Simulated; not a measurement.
ScCoSn: geometry relaxation (part 1 of 3)

System: ScCoSn (P4/mmm, 6 atoms in the cell).
Method: DFT PBE, scalar-relativistic, plane waves, PAW, spin-polarised.

The structure was made by a generator, so it may or may not be a known phase. Figures and captions count atoms from 1; the log counts them from 0 in places.

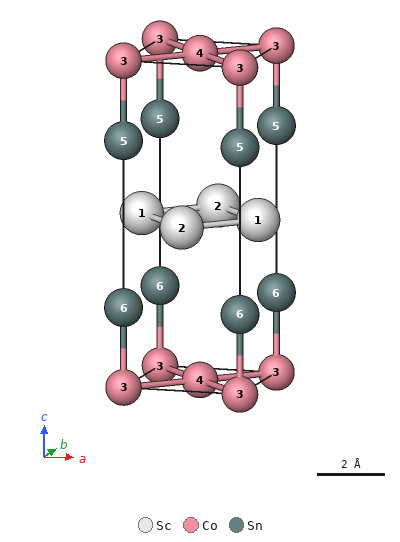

Fig. 1: The starting structure (ball-and-stick view of the cell of the calculation, seen slightly off an axis; atoms are numbered from 1 in the order of the input). Near neighbours in the crystal (not all of them lie inside the picture): Sc has 4 Sc at 2.58 Å; Co has 4 Co at 2.58 Å and 2 Sn at 2.44 Å; Co has 4 Co at 2.58 Å; Sn has 1 Co at 2.44 Å.

Input
```yaml
crystal:
  lattice:
    - [3.6533914995, 0.0, 0.0]
    - [0.0, 3.6533914995, 0.0]
    - [0.0, 0.0, 9.9620393111]
  atoms:
    - { symbol: Sc, position: [0.0, 0.5, 0.5], spin: 0.2 }
    - { symbol: Sc, position: [0.5, 0.0, 0.5], spin: 0.2 }
    - { symbol: Co, position: [0.0, 0.0, 0.0], spin: 1.99 }
    - { symbol: Co, position: [0.5, 0.5, 0.0], spin: 1.99 }
    - { symbol: Sn, position: [0.0, 0.0, 0.7554989979] }
    - { symbol: Sn, position: [0.0, 0.0, 0.2445010021] }
basis:
  ecutwfc: 420
kpoints:
  mp_grid: { grid: [6, 6, 2] }
hamiltonian:
  xc: pbe
scf:
  occupations: { method: gaussian, width: 0.1 }
  lower_state_search: "off"
output:
  forces: true
  stress: true
  eigenvalues: true
  populations: true
magnetization:
  spin_polarized: true
relax:
  adjacent_minimum: "off"
  f_tol: 0.04
  max_steps: 70
  cell: { stress_tol: 0.4 }
```

Run on 1 thread of Arm Neoverse V1, 24 GiB of memory available, shared host.

Launched with:
```bash
dft run input.yaml --threads 1 --pin off --max-ram 2560MiB --backend cpu --events-out ev --progress --plain --runs-dir out
```

The program's output
```
Engine: dft, aarch64-unknown-linux-gnu
Pseudopotentials: kind: paw
Pseudopotential: Sc, paw, valence charge 11, recommended cutoff 420 eV (normal), Sc.paw
Pseudopotential: Co, paw, valence charge 17, recommended cutoff 420 eV (normal), Co.paw
Pseudopotential: Sn, paw, valence charge 14, recommended cutoff 420 eV (normal), Sn.paw
Functional definition: PBE
  parameter kappa = 0.804
  parameter beta = 0.06672455060314922
  exchange = pbe_x(kappa = kappa, mu = beta*pi^2/3)
  correlation = pbe_c(beta = beta)
Crystal: 6 atoms, lattice volume = 132.966 Å³
Basis set: ecut = 420 eV, 2601 PW (Γ), exchange–correlation on 50×50×144 points (8 copies of the dense FFT grid, shifted against one another)
Bands: 54, of which v1, the nominal top of the filled ones, is band 42 counted from 1 (41 counted from 0)
Symmetry: 16 space group operations
Space group: P4/mmm (ITA 123), of the structure as read, at distance tolerance 5.1e-5 Å
Magnetic group: BNS 123.339 (UNI 999), of the structure as read, at distance tolerance 5.1e-5 Å
k-points: 20 of 72
Non-local potential: Sc, projectors of the file, l = 0: 3, l = 1: 2, l = 2: 3, l = 3: 1
Non-local potential: Co, projectors of the file, l = 0: 3, l = 1: 2, l = 2: 3, l = 3: 1
Non-local potential: Sn, projectors of the file, l = 0: 2, l = 1: 2, l = 2: 2, l = 3: 2
PAW form: soft (Blöchl's): semilocal exchange-correlation on the pseudo side does not see the compensation charge
PAW one-centre angular grid: Sc, 590 points (default); XC on 64 Gauss nodes
PAW one-centre angular grid: Co, 590 points (default); XC on 64 Gauss nodes
PAW one-centre angular grid: Sn, 590 points (default); XC on 64 Gauss nodes
Initial density: superposition of atomic densities (chi_scale 0.1, normalization cell)
Starting moments: Σ|m| = 4.38 μB on 4 of 6 sites
Initial wavefunctions: pseudopotential atomic-orbital guess
Functional: x = pbe(κ = 0.804, μ = 0.2195149727645171), c = pbe(β = 0.06672455060314922)
SCF iter   1: F=—  HF=-26571.780312 eV  |F-HF|=—  |Δ(HF+E_count)|=         —  Δρ=9.52e-2 (↑3.53e-2 ↓9.52e-2)  dr2=2.98e1  dr2_m=2.30e0  M=3.192 μB ∫|m|=3.274 μB  β_m=0.30  ethr=3.10e-3  ⟨swp⟩=6.2  Hψ=7908  notcnv=0
preconditioner: auto → Kerker (q_TF=auto, 2.527 Å⁻¹)  [metal: Δε(μ)=0.005 eV  Ē_g=10.822 eV  σ=0.100 eV  W_gap=0.03  n_scr=40 (ndim 8)  ℏωp=23.2 eV  f_vac=0.000  D(μ)=13.04/eV (n_scr^D=176)]
spin=Collinear: Kerker preconditioning applied to the charge; magnetization (m = ρ↑ − ρ↓) channel mixes plain (no charge-response kernel on spin).
SCF iter   2: F=—  HF=-26571.578848 eV  |F-HF|=—  |Δ(HF+E_count)|=   2.01e-1  Δρ=1.76e-1 (↑6.89e-2 ↓1.76e-1)  dr2=9.58e1  dr2_m=3.90e0  M=4.067 μB ∫|m|=4.145 μB  β_m=0.30  ethr=3.10e-3  ⟨swp⟩=3.0  Hψ=4733  notcnv=0  defer=131
SCF iter   3: F=—  HF=-26570.171478 eV  |F-HF|=—  |Δ(HF+E_count)|=    1.41e0  Δρ=1.59e-1 (↑1.84e-2 ↓1.59e-1)  dr2=4.75e1  dr2_m=7.76e0  M=4.479 μB ∫|m|=4.579 μB  β_m=0.30  ethr=3.10e-3  ⟨swp⟩=2.7  Hψ=4608  notcnv=0  defer=171
SCF iter   4: F=—  HF=-26569.896885 eV  |F-HF|=—  |Δ(HF+E_count)|=   2.75e-1  Δρ=1.29e-1 (↑2.57e-2 ↓1.29e-1)  dr2=4.33e1  dr2_m=3.77e0  M=2.063 μB ∫|m|=2.254 μB  β_m=0.30  ethr=3.10e-3  ⟨swp⟩=2.9  Hψ=4295  notcnv=0  defer=167
SCF iter   5: F=—  HF=-26568.541674 eV  |F-HF|=—  |Δ(HF+E_count)|=    1.36e0  Δρ=1.89e-2 (↑1.89e-2 ↓1.74e-2)  dr2=3.18e0  dr2_m=6.84e-2  M=3.198 μB ∫|m|=3.359 μB  β_m=0.30  ethr=3.10e-3  ⟨swp⟩=2.4  Hψ=3313  notcnv=0  defer=156
SCF iter   6: F=—  HF=-26568.387085 eV  |F-HF|=—  |Δ(HF+E_count)|=   1.55e-1  Δρ=5.51e-2 (↑1.26e-2 ↓5.51e-2)  dr2=4.35e0  dr2_m=1.32e0  M=3.940 μB ∫|m|=4.095 μB  β_m=0.30  ethr=3.10e-3  ⟨swp⟩=2.1  Hψ=2895  notcnv=0  defer=167
SCF iter   7: F=—  HF=-26568.395185 eV  |F-HF|=—  |Δ(HF+E_count)|=   8.10e-3  Δρ=2.70e-2 (↑8.21e-3 ↓2.70e-2)  dr2=1.34e0  dr2_m=3.39e-1  M=3.831 μB ∫|m|=4.019 μB  β_m=0.30  ethr=3.10e-3  ⟨swp⟩=1.6  Hψ=2140  notcnv=0  defer=167
SCF iter   8: F=—  HF=-26568.406514 eV  |F-HF|=—  |Δ(HF+E_count)|=   1.13e-2  Δρ=8.41e-3 (↑8.41e-3 ↓5.27e-3)  dr2=7.34e-2  dr2_m=4.25e-2  M=3.575 μB ∫|m|=3.781 μB  β_m=0.30  ethr=1.60e-3  ⟨swp⟩=2.1  Hψ=2514  notcnv=0  defer=156
Mixer restart at iter 8: flushing history
spin-set hold released at iteration 8 (site moments contracting): the magnetisation degrees of freedom join the quasi-Newton model from the next iteration; the mixer history was flushed
SCF iter   9: F=—  HF=-26568.432996 eV  |F-HF|=—  |Δ(HF+E_count)|=   2.65e-2  Δρ=1.55e-2 (↑4.35e-3 ↓1.55e-2)  dr2=4.63e-1  dr2_m=1.11e-1  M=3.735 μB ∫|m|=3.958 μB  β_m=0.30  ethr=8.74e-5  ⟨swp⟩=2.0  Hψ=2923  notcnv=0  defer=158
SCF iter  10: F=—  HF=-26568.453801 eV  |F-HF|=—  |Δ(HF+E_count)|=   2.08e-2  Δρ=1.18e-2 (↑7.27e-3 ↓1.18e-2)  dr2=5.64e-1  dr2_m=1.69e-2  M=3.486 μB ∫|m|=3.709 μB  β_m=0.10  ethr=8.74e-5  ⟨swp⟩=2.0  Hψ=2876  notcnv=0  defer=160
SCF iter  11: F=—  HF=-26568.448568 eV  |F-HF|=—  |Δ(HF+E_count)|=   5.23e-3  Δρ=8.91e-3 (↑3.74e-3 ↓8.91e-3)  dr2=8.31e-2  dr2_m=3.77e-2  M=3.638 μB ∫|m|=3.875 μB  β_m=0.03  ethr=8.74e-5  ⟨swp⟩=2.0  Hψ=2892  notcnv=0  defer=160
SCF iter  12: F=—  HF=-26568.451502 eV  |F-HF|=—  |Δ(HF+E_count)|=   2.93e-3  Δρ=4.17e-3 (↑3.27e-3 ↓4.17e-3)  dr2=1.08e-2  dr2_m=1.33e-2  M=3.622 μB ∫|m|=3.863 μB  β_m=0.21  ethr=8.74e-5  ⟨swp⟩=1.0  Hψ=2093  notcnv=0  defer=160
SCF iter  13: F=—  HF=-26568.463227 eV  |F-HF|=—  |Δ(HF+E_count)|=   1.17e-2  Δρ=3.05e-3 (↑7.80e-4 ↓3.05e-3)  dr2=8.93e-3  dr2_m=2.22e-3  M=3.608 μB ∫|m|=3.874 μB  β_m=0.42  ethr=1.29e-5  ⟨swp⟩=2.0  Hψ=3492  notcnv=0  defer=160
SCF iter  14: F=—  HF=-26568.463646 eV  |F-HF|=—  |Δ(HF+E_count)|=   4.19e-4  Δρ=2.56e-3 (↑4.24e-4 ↓2.56e-3)  dr2=8.08e-3  dr2_m=1.76e-3  M=3.595 μB ∫|m|=3.872 μB  β_m=0.71  ethr=1.06e-5  ⟨swp⟩=1.8  Hψ=2151  notcnv=0  defer=157
SCF iter  15: F=—  HF=-26568.464567 eV  |F-HF|=—  |Δ(HF+E_count)|=   9.21e-4  Δρ=3.27e-3 (↑5.11e-4 ↓3.27e-3)  dr2=1.51e-2  dr2_m=2.66e-3  M=3.567 μB ∫|m|=3.874 μB  β_m=0.86  ethr=9.62e-6  ⟨swp⟩=1.4  Hψ=2026  notcnv=0  defer=157
SCF iter  16: F=—  HF=-26568.464259 eV  |F-HF|=—  |Δ(HF+E_count)|=   3.08e-4  Δρ=3.23e-4 (↑1.28e-4 ↓3.23e-4)  dr2=1.67e-4  dr2_m=4.22e-5  M=3.558 μB ∫|m|=3.891 μB  β_m=0.93  ethr=9.62e-6  ⟨swp⟩=1.4  Hψ=2142  notcnv=0  defer=159
SCF iter  17: F=—  HF=-26568.464385 eV  |F-HF|=—  |Δ(HF+E_count)|=   1.26e-4  Δρ=9.31e-4 (↑1.27e-4 ↓9.31e-4)  dr2=1.44e-3  dr2_m=2.17e-4  M=3.550 μB ∫|m|=3.904 μB  β_m=0.93  ethr=1.99e-7  ⟨swp⟩=2.2  Hψ=3382  notcnv=0  defer=159
SCF iter  18: F=—  HF=-26568.464410 eV  |F-HF|=—  |Δ(HF+E_count)|=   2.45e-5  Δρ=4.03e-4 (↑1.52e-4 ↓4.03e-4)  dr2=4.72e-4  dr2_m=2.98e-5  M=3.530 μB ∫|m|=3.904 μB  β_m=0.81  ethr=1.99e-7  ⟨swp⟩=2.0  Hψ=3690  notcnv=0  defer=159
SCF iter  19: F=—  HF=-26568.464405 eV  |F-HF|=—  |Δ(HF+E_count)|=   4.06e-6  Δρ=4.07e-4 (↑8.86e-5 ↓4.07e-4)  dr2=2.79e-4  dr2_m=3.75e-5  M=3.530 μB ∫|m|=3.909 μB  β_m=0.91  ethr=1.99e-7  ⟨swp⟩=1.9  Hψ=2179  notcnv=0  defer=159
SCF iter  20: F=—  HF=-26568.464427 eV  |F-HF|=—  |Δ(HF+E_count)|=   2.11e-5  Δρ=3.25e-5 (↑2.39e-5 ↓3.25e-5)  dr2=1.86e-6  dr2_m=5.36e-7  M=3.522 μB ∫|m|=3.919 μB  β_m=0.94  ethr=1.99e-7  ⟨swp⟩=1.9  Hψ=2168  notcnv=0  defer=159
SCF iter  21: F=—  HF=-26568.464412 eV  |F-HF|=—  |Δ(HF+E_count)|=   1.45e-5  Δρ=4.00e-5 (↑5.65e-6 ↓4.00e-5)  dr2=3.43e-6  dr2_m=4.42e-7  M=3.520 μB ∫|m|=3.922 μB  β_m=0.94  ethr=2.21e-9  ⟨swp⟩=2.0  Hψ=3432  notcnv=0  defer=159
SCF iter  22: F=—  HF=-26568.464412 eV  |F-HF|=—  |Δ(HF+E_count)|=   9.02e-8  Δρ=2.93e-5 (↑6.56e-6 ↓2.93e-5)  dr2=1.42e-6  dr2_m=1.96e-7  M=3.519 μB ∫|m|=3.922 μB  β_m=0.97  ethr=2.21e-9  ⟨swp⟩=1.8  Hψ=2305  notcnv=0  defer=159
SCF iter  23: F=—  HF=-26568.464412 eV  |F-HF|=—  |Δ(HF+E_count)|=   9.87e-9  Δρ=1.84e-5 (↑5.46e-6 ↓1.84e-5)  dr2=1.03e-6  dr2_m=6.63e-8  M=3.518 μB ∫|m|=3.922 μB  β_m=0.92  ethr=1.69e-9  ⟨swp⟩=2.0  Hψ=2202  notcnv=0  defer=159
SCF iter  24: F=—  HF=-26568.464412 eV  |F-HF|=—  |Δ(HF+E_count)|=   1.69e-8  Δρ=1.48e-5 (↑1.92e-6 ↓1.48e-5)  dr2=3.66e-7  dr2_m=5.25e-8  M=3.518 μB ∫|m|=3.923 μB  β_m=0.96  ethr=1.23e-9  ⟨swp⟩=1.1  Hψ=1999  notcnv=0  defer=159
iter 25 did not close the SCF: its close was put off until two iterations running show no level that it waits for move by more than its bar (scf_convergence_deferred on its scf_iter line)
SCF iter  25: F=-26568.464412 eV  HF=-26568.464412 eV  |F-HF|=4.20e-8  |Δ(HF+E_count)|=   7.81e-9  Δρ=5.00e-6 (↑6.90e-7 ↓5.00e-6)  dr2=4.63e-8  dr2_m=6.05e-9  M=3.518 μB ∫|m|=3.923 μB  β_m=0.98  ethr=1.19e-10  ⟨swp⟩=9.4  Hψ=8408  notcnv=0
iter 26 did not close the SCF: its close was put off until two iterations running show no level that it waits for move by more than its bar (scf_convergence_deferred on its scf_iter line)
SCF iter  26: F=-26568.464412 eV  HF=-26568.464412 eV  |F-HF|=1.39e-9  |Δ(HF+E_count)|=   1.06e-9  Δρ=4.99e-7 (↑1.35e-7 ↓4.99e-7)  dr2=1.44e-9  dr2_m=6.04e-11  M=3.518 μB ∫|m|=3.923 μB  β_m=0.99  ethr=5.51e-11  ⟨swp⟩=1.0  Hψ=4317  notcnv=0
SCF iter  27: F=-26568.464412 eV  HF=-26568.464412 eV  |F-HF|=2.84e-10  |Δ(HF+E_count)|=  1.46e-11  Δρ=4.27e-7 (↑7.98e-8 ↓4.27e-7)  dr2=3.12e-10  dr2_m=4.29e-11  M=3.518 μB ∫|m|=3.923 μB  ethr=1.72e-12  ⟨swp⟩=1.0  Hψ=4316  notcnv=0
SCF 1 converged in 27 iterations: F = -26568.464412 eV  dr2 = 3.12e-10
  greatest PAW one-centre occupation: 1.002 electrons in one spin orbital (limit 2), on the Co atom at site 3 (counted from 0), in its partial waves of l = 1
relax step   1: F+E_penalty+E_count = -26568.46441220 eV  Δ(F+E_penalty+E_count) = +0.000e0 eV  max|allowed force component| = 1.628e-1 eV/Å  Δτ_max = 0.0000 Å  P = +0.068 GPa  Ω = 132.966 Å³  (27 SCF iters, dr2 threshold 1.00e-7 eV, accepted)
Crystal: 6 atoms, lattice volume = 132.589 Å³
Basis set: ecut = 420 eV, 2577 PW (Γ), exchange–correlation on 50×50×144 points (8 copies of the dense FFT grid, shifted against one another)
Initial density: handed on by an earlier stage of this run
Starting moments: Σ|m| = 4.38 μB on 4 of 6 sites; this step starts from the density that it was given
Initial wavefunctions: those handed on with the density
iter 1 solved again at ethr=5.81e-5 eV; its pass at ethr=3.10e-3 eV (dr2=4.88e-2 eV) is discarded
```

The PBE cell relaxation behind this (6 atoms in its input) took 2.7 min (wall time) on one thread of Arm Neoverse V1. The machine was shared, and the program was a development build.
